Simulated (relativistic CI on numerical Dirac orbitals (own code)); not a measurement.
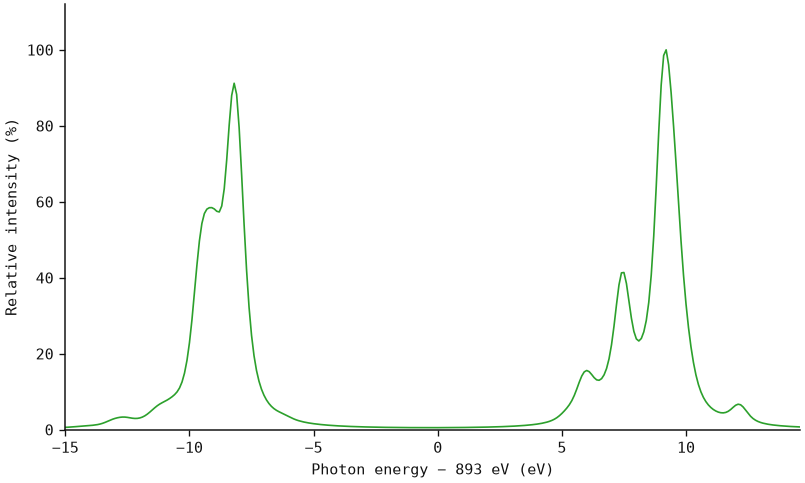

M₄,₅ X-ray absorption of Ce³⁺, [Xe] 4f, in a field of D3h symmetry with B20 = 830, B40 = 200, B60 = 190, B66 = 120 cm⁻¹ (Wybourne parameters). Multiplet model: relativistic Dirac–Coulomb–Breit theory, one configuration a step, Slater integrals scaled by 0.8, 80 K, Voigt broadening (Lorentzian 0.6 eV, Gaussian 0.4 eV full widths), computed with a radial Dirac CI code.

### Describe the spectrum.

The main maxima lie at 883.9 eV (58), 884.8 eV (91), 899.0 eV (16), 900.5 eV (41) and 902.2 eV (100), heights in % of the largest; the centroid is at 893.4 eV. The lower edge holds 0.48 of the intensity (branching ratio, edges parted at 892 eV), and the core spin-orbit splitting of the orbitals is 19.3 eV. The ground state has S = 0.50.

Caveat: free-ion energies, so absolute edge positions are off by a few eV from solids.
